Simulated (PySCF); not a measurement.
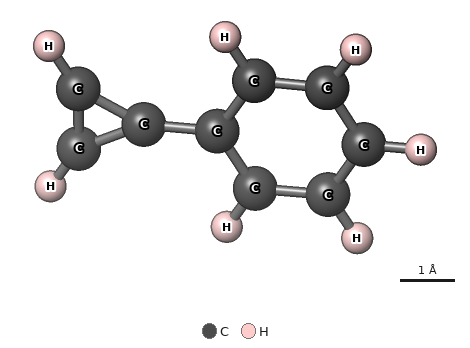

**Figure 1.** The input geometry (ball-and-stick view, seen at a tilt). Bond lengths as drawn: C–C 1.35 to 1.42 Å and C–H 1.07 to 1.08 Å.

**C9H7 (charge +1): excited-state calculation**

System: C9H7, charge +1.
Method: TDDFT PBE0/def2-SVPD, vertical, gas phase, core orbitals frozen in the response (PySCF 2.14.0).

The geometry comes from this level: GFN2-xTB.

Input
```
{"job": {"kind": "uv", "xc": "PBE0", "basis": "def2-SVPD", "nstates": 6, "ntriplets": 2}, "charge": 1, "multiplicity": 1}
C     -2.446820     0.313856    -0.146639
C     -1.718670     1.023577     0.805786
C     -0.356177     0.856368     0.897190
C      0.300289    -0.038912     0.019150
C      1.675184    -0.213969     0.100324
C      2.924741     0.074881     0.679833
C      2.869641    -0.814753    -0.337945
C     -0.451686    -0.752749    -0.944413
C     -1.813223    -0.569856    -1.017667
H     -3.515887     0.450901    -0.209634
H     -2.226168     1.704003     1.471782
H      0.219749     1.398790     1.630930
H      3.502183     0.609018     1.399845
H      3.369925    -1.487178    -0.996839
H      0.051152    -1.434628    -1.612650
H     -2.391831    -1.110407    -1.750462
```

The first line tells a small driver script what to run in PySCF; the rest is the geometry in Å.

Run on 1 CPU thread, shared host.

Command:
```bash
OMP_NUM_THREADS=1 python <driver script> task.json out
```

Output
```
coarse grid: 14120 points
cycle   1  E = -346.0893814559  dE =  1.949e+00  |g| = 3.068e-01  |ddm| = 2.595e+01
cycle   2  E = -346.0471826894  dE =  4.220e-02  |g| = 4.892e-01  |ddm| = 5.819e+00
cycle   3  E = -346.1224070792  dE = -7.522e-02  |g| = 7.416e-02  |ddm| = 2.254e+00
cycle   4  E = -346.1231762483  dE = -7.692e-04  |g| = 5.220e-02  |ddm| = 4.498e-01
cycle   5  E = -346.1239069916  dE = -7.307e-04  |g| = 9.869e-03  |ddm| = 2.518e-01
cycle   6  E = -346.1239312375  dE = -2.425e-05  |g| = 3.018e-03  |ddm| = 4.059e-02
cycle   7  E = -346.1239334138  dE = -2.176e-06  |g| = 3.864e-04  |ddm| = 8.618e-03
final grid: 138480 points
cycle   8  E = -346.1770149950  dE = -3.165e-05  |g| = 5.950e-03  |ddm| = 2.517e-01
cycle   9  E = -346.1770160043  dE = -1.009e-06  |g| = 5.775e-03  |ddm| = 1.147e-01
cycle  10  E = -346.1770250357  dE = -9.031e-06  |g| = 8.557e-04  |ddm| = 5.404e-02
cycle  11  E = -346.1770252431  dE = -2.074e-07  |g| = 2.114e-04  |ddm| = 4.551e-03
cycle  12  E = -346.1770252541  dE = -1.109e-08  |g| = 9.619e-05  |ddm| = 9.257e-04
cycle  13  E = -346.1770252566  dE = -2.422e-09  |g| = 2.476e-05  |ddm| = 3.564e-04
cycle  14  E = -346.1770252567  dE = -1.572e-10  |g| = 6.247e-06  |ddm| = 8.828e-05
```

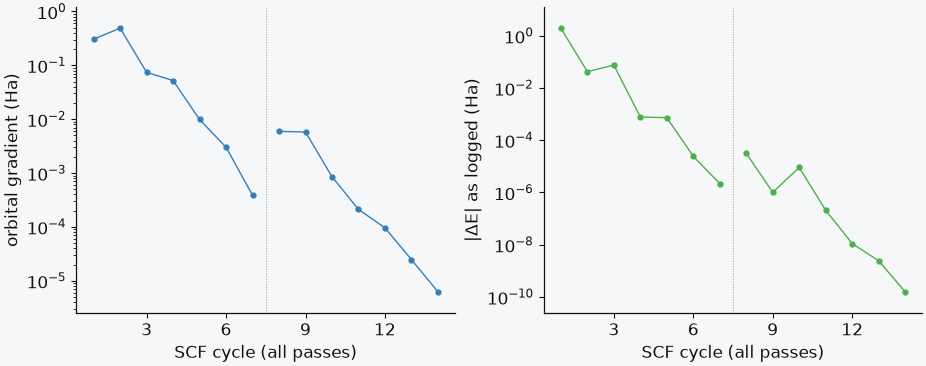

**Figure 2.** Convergence of the self-consistent field: orbital gradient and size of the energy change against the SCF cycle. The dotted line marks the change from a coarse to the final integration grid. The first 7 cycles use a coarse grid, the final grid takes over at cycle 8, and the field converges after 14 cycles in all.

```
converged SCF energy = -346.1770252567

Static polarisability (au): isotropic 97.539, principal 49.498 93.382 149.737

Singlet excitations
state   eV       nm        f      main configurations
  1   4.0321    307.5   0.03512   H->L 0.97
  2   4.7183    262.8   0.12597   H->L+1 0.65, H-1->L 0.34
  3   4.9065    252.7   0.39196   H-1->L 0.61, H->L+1 0.35
  4   5.0420    245.9   0.00200   H-1->L+1 0.99
  5   5.5788    222.2   0.00000   H-2->L 0.97
  6   6.1248    202.4   0.00065   H-3->L 0.98

Triplet excitations (Tamm-Dancoff, eV): 3.0719 3.1900
```

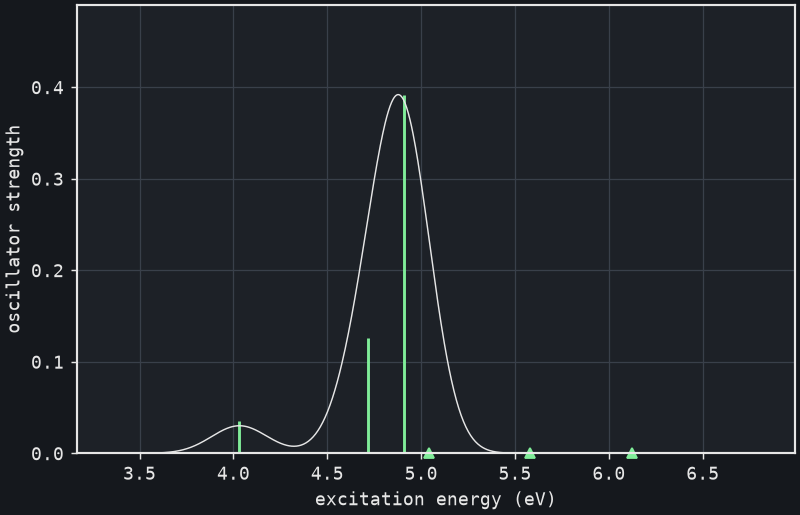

**Figure 3.** Computed excitations as sticks (degenerate states added up, dark ones marked on the axis), with a Gaussian envelope of 0.35 eV full width at half maximum, scaled to the tallest. Of the 6 states the lowest lies at 4.03 eV (f = 0.035); the strongest line is at 4.91 eV, or 253 nm (f = 0.392).

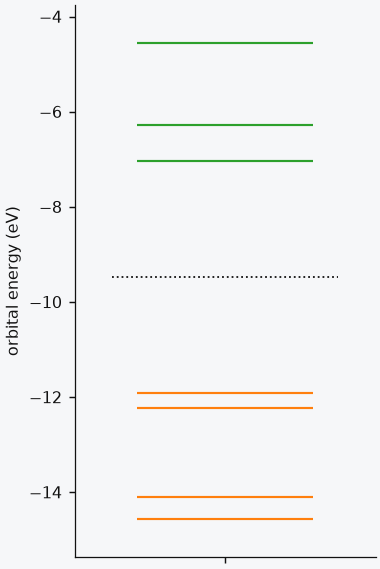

**Figure 4.** Orbital energies near the frontier; the dotted line parts filled from empty levels, and levels within 0.02 eV of each other stand side by side. Highest filled −11.91 eV, lowest empty −7.03 eV, 4.88 eV apart.

Results in brief

```json
{"quantity": "outcome", "value": "converged"}
{"quantity": "total energy", "value": "−346.177025 hartree"}
{"quantity": "HOMO", "value": "−11.91 eV"}
{"quantity": "LUMO", "value": "−7.03 eV"}
{"quantity": "mean polarisability", "value": "97.54 a.u."}
{"quantity": "lowest singlet excitation", "value": "4.03 eV"}
{"quantity": "wall time", "value": "39 s"}
{"quantity": "peak memory", "value": "0.94 GiB"}
```

Hardware: one thread of Arm Neoverse V1. The machine was shared with other jobs.
